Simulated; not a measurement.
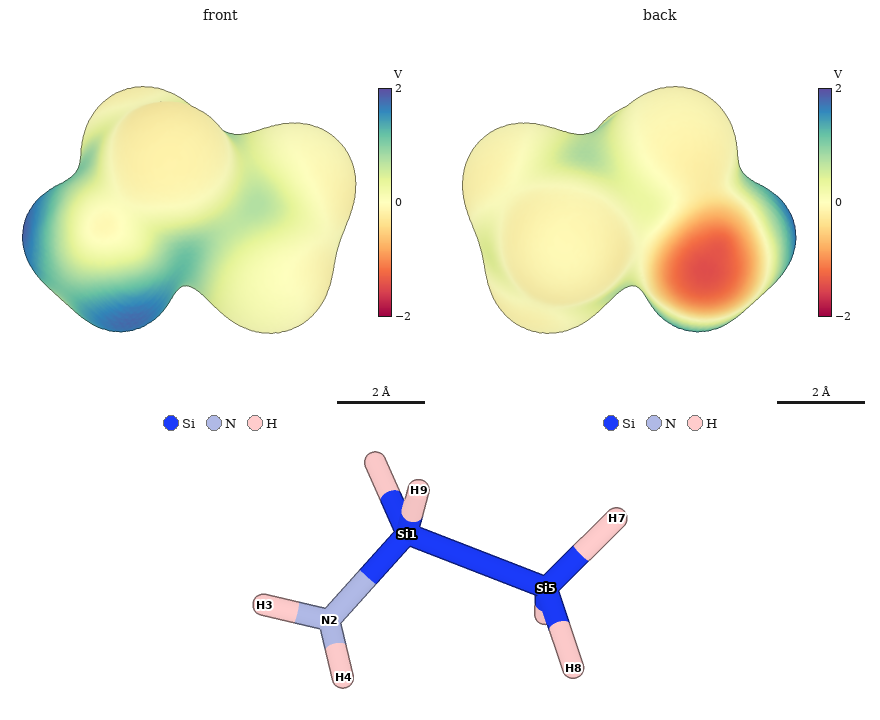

*H₇NSi₂. The molecular electrostatic potential painted on the density surface at 0.002 e/bohr³, seen from the front and from behind; the colour scale runs from red (negative) to blue (positive). The bare structure is drawn below in the same view.*

The calculation used an electronic-structure code, RKS B3LYP/6-31G*.

Input file:

```
crystal:
  periodic: [false, false, false]
  atoms:
    - { symbol: Si, position_ang: [0.0, 0.0, 0.0] }
    - { symbol: "N", position_ang: [0.0, 0.0, 1.82] }
    - { symbol: H, position_ang: [-0.877, -0.2713, 2.35] }
    - { symbol: H, position_ang: [0.877, 0.2713, 2.35] }
    - { symbol: Si, position_ang: [2.0935, 0.0, -0.7393] }
    - { symbol: H, position_ang: [2.5508, -1.3762, -0.9079] }
    - { symbol: H, position_ang: [2.1573, 0.6939, -2.0222] }
    - { symbol: H, position_ang: [2.951, 0.6823, 0.2255] }
    - { symbol: H, position_ang: [-0.6877, 1.1914, -0.4862] }
    - { symbol: H, position_ang: [-0.6877, -1.1914, -0.4862] }
basis:
  gaussian: { orbitals: "6-31G*" }
hamiltonian:
  xc: b3lyp
relax:
  f_tol: 0.02
  max_steps: 40
output:
  orbitals: {}
```

Command:

```sh
dft run input.yaml --threads 1 --pin off --max-ram 2048MiB --backend cpu --events-out ev --progress --plain --runs-dir out
```

The fields are those of the run's last geometry, not of the input's.

Question: Which sites attract a positive test charge, and which a negative one?

Answer: A positive charge is drawn to the negative regions and a negative charge to the positive ones. The most negative region (about −1.4 V) lies over N2, the most positive (about +1.8 V) over H3 and H4. N2 is a likely acceptor of a hydrogen bond.

Timing: the B3LYP/6-31G* relaxation behind this (10 atoms in its input) took 15 s (wall time) on one thread of Intel Xeon 6975P-C (Granite Rapids), with a peak memory of 0.15 GiB. The host was shared, and the program was a development build.
